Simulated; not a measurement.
In doubt: masses and optical values from hybrid runs of this build are listed as unsure (in some of the runs), which bears on the screening that GW takes from such a start.

Consider ZrS2 (2H monolayer).

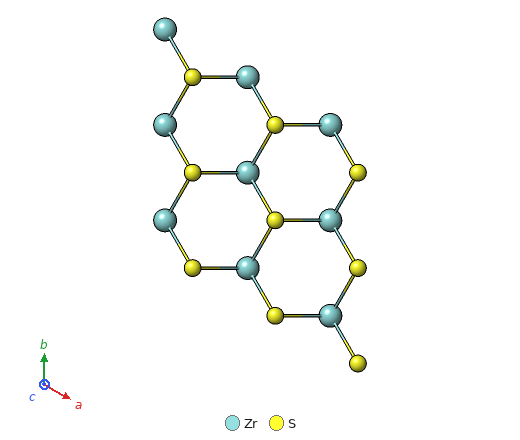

The structure (zirconium light teal, sulfur yellow). 3×3×1 cells are drawn.

The cell holds 3 atoms: 1 Zr and 2 S. Its edges and angles: a = 3.525 Å, b = 3.525 Å, c = 29.500 Å, α = 90.0°, β = 90.0°, γ = 120.0°. Vacuum lies along c.

```xyz
3
Lattice="3.5252 0.0000 0.0000 -1.7626 3.0529 0.0000 0.0000 0.0000 29.5000" Properties=species:S:1:pos:R:3
Zr    0.0000    2.0353   14.7500
S     1.7626    1.0176   16.3170
S     1.7626    1.0176   13.1830
```

The structure was relaxed with PBEsol. The runs that relaxed it are not among those shown.

Gaps computed with an electronic-structure code without a self-energy: HSE06 1.80 eV, r2SCAN 1.28 eV and PBE0 2.51 eV.

**Question.** Estimate the G0W0@HSE06 gap with 6×6×1 mesh, 286 empty bands, screening to 54 eV, PAW set soft_1 files.

About 2.58 eV: on its mesh the run moves the gap from 1.89 eV by +0.78 eV, and the mesh misses the edges by 0.09 eV. Among the scalar-relativistic levels given, PBE0 is nearest (−0.07 eV). Bands and cutoff are finite, so the gap is not at the basis limit. The miss can reach some tenths of an eV and take either sign; the mesh is an error of its own. The mesh in the plane is coarse for a sheet; gap and any exciton binding can still move on denser ones. The many-body steps are scalar-relativistic: spin-orbit coupling is not in them.

Wall times in the study that this comes from, which may hold more runs than are used here (ZrS2, 3 atoms), all on 4 threads of Arm Neoverse V1, shared host:

| run | level | k-mesh | cutoff | empty bands | screening cutoff | frequencies | wall time |
| --- | --- | --- | --- | --- | --- | --- | --- |
| SCF and bands | HSE06 | 6×6×1 | 420 eV | – | – | – | 59 s |
| SCF and bands | r2SCAN | 9×9×1 | 500 eV | – | – | – | 7.8 s |
| G0W0 | HSE06 | 6×6×1 | 420 eV | 286 | 54 eV | contour deformation | 4.6 min |
| SCF and bands | PBE0 | 6×6×1 | 420 eV | – | – | – | 59 s |

[Paths, hosts, dates, memory and timing lines, banners, echoed tables and standing remarks are left out of the program output.]

[Logs are printed without paths, hosts, clocks, repeated set-up lines and the standing remarks that a program may print on its own settings, such as how far it seeks lower states.]

[Runs of the session that timed out or met a known fault of the program may be left out.]

[Cells called generated may have been cut or substituted from an entry of the Crystallography Open Database or the Materials Project.]

[Hosts, paths, dates, database ids (printed as entryN), source tags and the programs' standing remarks are cut or masked in the printed files.]
